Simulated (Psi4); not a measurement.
**Property calculation of WNH2S2Cl (part 1 of 2)**

System: WNH2S2Cl.
Method: PBE0/def2-TZVPP, RKS, dispersion D4, core potentials def2 (Psi4 1.11).

The geometry was optimised with PBE0/def2-TZVP.

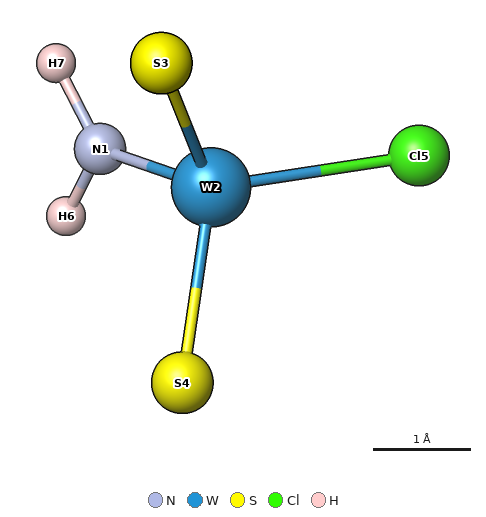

**Figure 1.** The input geometry (ball-and-stick view, seen at a tilt; atoms are numbered from 1 in the order of the input). Sticks mark near contacts. Bond lengths as drawn: Cl–W 2.26 Å, H–N 1.01 Å, N–W 1.91 Å and S–W 2.12 Å.

Input (clh2ns2w.in)
```
memory 3300 mb

molecule {
  0 1
  N     -1.04546074     1.39369380     1.52791916
  W      0.63983481    -0.59300362    -0.97964536
  S      3.53627662    -2.67421758     0.84347737
  S     -2.06813517    -3.03308224    -2.64007212
  Cl     2.34252529     1.93686345    -3.97992951
  H     -2.91979505     1.75191785     1.50734004
  H     -0.23395565     1.92126754     3.17270843
  units au
  symmetry c1
}

set basis def2-TZVPP
set scf_type df
set dft_radial_points 99
set dft_spherical_points 590

energy_value, wavefunction = energy('pbe0-d4', return_wfn=True)
oeprop(wavefunction, 'DIPOLE', 'MULLIKEN_CHARGES', 'LOWDIN_CHARGES', 'WIBERG_LOWDIN_INDICES', title='PBE0-D4')
print_variables()
```

Machine: 2 threads of Intel Xeon (Granite Rapids), 64 GiB of memory available, shared host.

Launch command:
```bash
psi4 clh2ns2w.in clh2ns2w.out -n 2
```

Log
```
Psi4 1.11 release

   => Loading Basis Set <=

    Name: DEF2-TZVPP
    Role: ORBITAL
    Keyword: BASIS

    !!!  WARNING: ECP capability is in beta. Please check occupations closely.  !!!

   => PBE0-D4(BJ,EEQ)ATM: Empirical Dispersion <=

        a1 =       0.400856
        a2 =       5.029288
       alp =      16.000000
        s6 =       1.000000
        s8 =       1.200655
        s9 =       1.000000
        ga =       3.000000
        gc =       2.000000
        wf =       6.000000

         ---------------------------------------------------------
                                   SCF
                              RKS Reference
                        2 Threads,   3147 MiB Core
         ---------------------------------------------------------

  ==> Geometry <==

    Molecular point group: c1
    Full point group: C1

    Geometry (in Bohr), charge = 0, multiplicity = 1:

       Center              X                  Y                   Z               Mass
    ------------   -----------------  -----------------  -----------------  -----------------
         N           -1.810761303987     2.064893502392     2.701319037137    14.003074004430
         W           -0.125465753987     0.078196082392     0.193754517137   183.950930920000
         S            2.770976056013    -2.003017877608     2.016877247137    31.972071174400
         S           -2.833435733987    -2.361882537608    -1.466672242863    31.972071174400
         CL           1.577224726013     2.608063152392    -2.806529632863    34.968852682000
         H           -3.685095613987     2.423117552392     2.680739917137     1.007825032230
         H           -0.999256213987     2.592467242392     4.346108307137     1.007825032230

  Running in c1 symmetry.

  Rotational constants: A =      0.05575  B =      0.05114  C =      0.04003 [cm^-1]
  Rotational constants: A =   1671.32426  B =   1533.20848  C =   1200.20429 [MHz]
  Nuclear repulsion =  395.122764867621868

  Charge       = 0
  Multiplicity = 1
  Electrons    = 72
  Nalpha       = 36
  Nbeta        = 36

  ==> Algorithm <==

  SCF Algorithm Type is DF.
  DIIS enabled.
  MOM disabled.
  Fractional occupation disabled.
  Guess Type is SAD.
  Energy threshold   = 1.00e-06
  Density threshold  = 1.00e-06
  Integral threshold = 1.00e-12

  ==> Primary Basis <==

  Basis Set: DEF2-TZVPP
    Blend: DEF2-TZVPP
    Number of shells: 81
    Number of basis functions: 241
    Number of Cartesian functions: 281
    Spherical Harmonics?: true
    Max angular momentum: 4

  Core potential: DEF2-TZVPP
    Number of shells: 4
    Number of ECP primitives: 10
    Number of ECP core electrons: 60
    Max angular momentum: 3

  ==> DFT Potential <==

   => LibXC <=

    Version 7.1.2

   => Composite Functional: PBE0-D4BJEEQATM <=

    PBE0-d4bjeeqatm Hyb-GGA Exchange-Correlation Functional

    Deriv               =              1
    GGA                 =           TRUE
    Meta                =          FALSE

    Exchange Hybrid     =           TRUE
    MP2 Hybrid          =          FALSE

   => Exchange Functionals <=

    0.7500   Perdew, Burke & Ernzerhof

   => Exact (HF) Exchange <=

    0.2500               HF

   => Correlation Functionals <=

    1.0000   Perdew, Burke & Ernzerhof

   => LibXC Density Thresholds  <==

    XC_HYB_GGA_XC_PBEH:  1.00E-15

   => Molecular Quadrature <=

    Radial Scheme          =       TREUTLER
    Pruning Scheme         =           NONE
    Nuclear Scheme         =       TREUTLER

    Blocking Scheme        =         OCTREE
    BS radius alpha        =              1
    Pruning alpha          =              1
    Radial Points          =             99
    Spherical Points       =            590
    Total Points           =         387176
    Total Blocks           =           2850
    Max Points             =            256
    Max Functions          =            210
    Weights Tolerance      =       1.00E-15

   => Loading Basis Set <=

    Name: (DEF2-TZVPP AUX)
    Role: JKFIT
    Keyword: DF_BASIS_SCF

  ==> Integral Setup <==

  DFHelper Memory: AOs need 0.309 GiB; user supplied 0.582 GiB.
  SCF_SUBTYPE=INCORE selected. In-core MEM_DF algorithm will be used.
  Using in-core AOs.

  ==> MemDFJK: Density-Fitted J/K Matrices <==

    J tasked:                   Yes
    K tasked:                   Yes
    wK tasked:                   No
    Memory [MiB]:               595
    Algorithm:                 Core
    Schwarz Cutoff:           1E-12
    Mask sparsity (%):       8.3022
    Fitting Condition:        1E-10

   => Auxiliary Basis Set <=

  Basis Set: (DEF2-TZVPP AUX)
    Blend: DEF2-UNIVERSAL-JKFIT
    Number of shells: 196
    Number of basis functions: 724
    Number of Cartesian functions: 939
    Spherical Harmonics?: true
    Max angular momentum: 6

  Cached 100.0% of DFT collocation blocks in 1.723 [GiB].

  Minimum eigenvalue in the overlap matrix is 8.8873080994E-04.
  Reciprocal condition number of the overlap matrix is 1.3593642573E-04.
    Using symmetric orthogonalization.

  ==> Pre-Iterations <==

  SCF Guess: Superposition of Atomic Densities via on-the-fly atomic UHF (no occupation information).

   -------------------------
    Irrep   Nso     Nmo
   -------------------------
     A        241     241
   -------------------------
    Total     241     241
   -------------------------

  ==> Iterations <==

                           Total Energy        Delta E     RMS |[F,P]|

   @DF-RKS iter SAD: -1378.41442276153271   -1.37841e+03   0.00000e+00
   @DF-RKS iter   1: -1378.77490435185041   -3.60482e-01   5.28020e-03 DIIS/ADIIS
   @DF-RKS iter   2: -1373.72720030530741    5.04770e+00   1.44670e-02 DIIS/ADIIS
   @DF-RKS iter   3: -1379.26701290679512   -5.53981e+00   2.39168e-03 DIIS/ADIIS
   @DF-RKS iter   4: -1379.30484307824463   -3.78302e-02   1.98789e-03 DIIS/ADIIS
   @DF-RKS iter   5: -1379.40985498233727   -1.05012e-01   5.43552e-04 DIIS/ADIIS
   @DF-RKS iter   6: -1379.41768908994504   -7.83411e-03   9.38529e-05 DIIS
   @DF-RKS iter   7: -1379.41787759265139   -1.88503e-04   3.68277e-05 DIIS
   @DF-RKS iter   8: -1379.41791397901056   -3.63864e-05   6.51225e-06 DIIS
   @DF-RKS iter   9: -1379.41791512445684   -1.14545e-06   1.73444e-06 DIIS
   @DF-RKS iter  10: -1379.41791513719249   -1.27357e-08   1.63617e-06 DIIS
   @DF-RKS iter  11: -1379.41791523046027   -9.32678e-08   4.76815e-07 DIIS
  Energy and wave function converged.

  ==> Post-Iterations <==

   Electrons on quadrature grid:
      Ntotal   =   71.9999988673 ; deviation = -1.133e-06

    Orbital Energies [Eh]
    ---------------------

    Doubly Occupied:

       1A   -101.713159     2A    -89.023514     3A    -89.023508
       4A    -14.426053     5A     -9.540001     6A     -8.004179
       7A     -8.004172     8A     -7.270570     9A     -7.267621
      10A     -7.267262    11A     -5.937534    12A     -5.937526
      13A     -5.936906    14A     -5.936899    15A     -5.935593
      16A     -5.935586    17A     -3.077336    18A     -1.715755
      19A     -1.713109    20A     -1.711792    21A     -0.907263
      22A     -0.845117    23A     -0.710652    24A     -0.694540
      25A     -0.557598    26A     -0.483427    27A     -0.425693
      28A     -0.391983    29A     -0.388305    30A     -0.371733
      31A     -0.352676    32A     -0.347382    33A     -0.323313
      34A     -0.313151    35A     -0.294352    36A     -0.270078

    Virtual:

      37A     -0.105127    38A     -0.092037    39A     -0.060232
      40A     -0.057256    41A     -0.041223    42A      0.004718
      43A      0.064586    44A      0.079874    45A      0.117295
      46A      0.132118    47A      0.160864    48A      0.177797
      49A      0.184053    50A      0.185529    51A      0.207658
      52A      0.249907    53A      0.264087    54A      0.265963
      55A      0.282644    56A      0.283916    57A      0.291534
      58A      0.291751    59A      0.310016    60A      0.315262
      61A      0.319681    62A      0.329942    63A      0.344921
      64A      0.369685    65A      0.374558    66A      0.385368
      67A      0.397897    68A      0.398152    69A      0.421888
      70A      0.429508    71A      0.433077    72A      0.450396
      73A      0.468169    74A      0.480488    75A      0.517676
      76A      0.527846    77A      0.531368    78A      0.550358
      79A      0.570037    80A      0.600478    81A      0.608639
      82A      0.657181    83A      0.662810    84A      0.707531
      85A      0.710969    86A      0.767784    87A      0.773759
      88A      0.805351    89A      0.826392    90A      0.842886
      91A      0.844762    92A      0.918060    93A      0.924690
      94A      0.934518    95A      0.978632    96A      1.001058
      97A      1.062440    98A      1.067760    99A      1.099957
     100A      1.115903   101A      1.148726   102A      1.171462
     103A      1.186353   104A      1.277024   105A      1.366354
     106A      1.369628   107A      1.386650   108A      1.405614
     109A      1.440417   110A      1.440731   111A      1.455598
     112A      1.468684   113A      1.484088   114A      1.484552
     115A      1.505338   116A      1.511921   117A      1.532679
     118A      1.544579   119A      1.558400   120A      1.579913
     121A      1.601985   122A      1.641756   123A      1.650532
     124A      1.652482   125A      1.656782   126A      1.665198
     127A      1.666611   128A      1.686867   129A      1.729029
     130A      1.739493   131A      1.752051   132A      1.780765
     133A      1.817023   134A      1.820385   135A      1.834995
     136A      1.839148   137A      1.841539   138A      1.853741
     139A      1.862243   140A      1.889413   141A      1.912691
     142A      1.940468   143A      1.953135   144A      1.988764
     145A      2.007868   146A      2.041027   147A      2.073495
     148A      2.080916   149A      2.094598   150A      2.111548
     151A      2.115151   152A      2.131755   153A      2.167312
     154A      2.198067   155A      2.237223   156A      2.255243
     157A      2.268950   158A      2.276451   159A      2.283185
     160A      2.302199   161A      2.334530   162A      2.346511
     163A      2.357525   164A      2.398261   165A      2.448757
     166A      2.494040   167A      2.609126   168A      2.633968
     169A      2.675406   170A      2.706552   171A      2.706626
     172A      2.760346   173A      2.796086   174A      2.892619
     175A      2.896932   176A      2.967530   177A      2.986935
     178A      2.988306   179A      3.069731   180A      3.168735
     181A      3.224367   182A      3.281590   183A      3.406505
     184A      3.491243   185A      3.493307   186A      3.570633
```

Cost: the Psi4 run behind this (7 atoms in its input) took 16 s on 2 threads of Intel Xeon 6975P-C (Granite Rapids). The machine was shared with other jobs, which can slow a run.
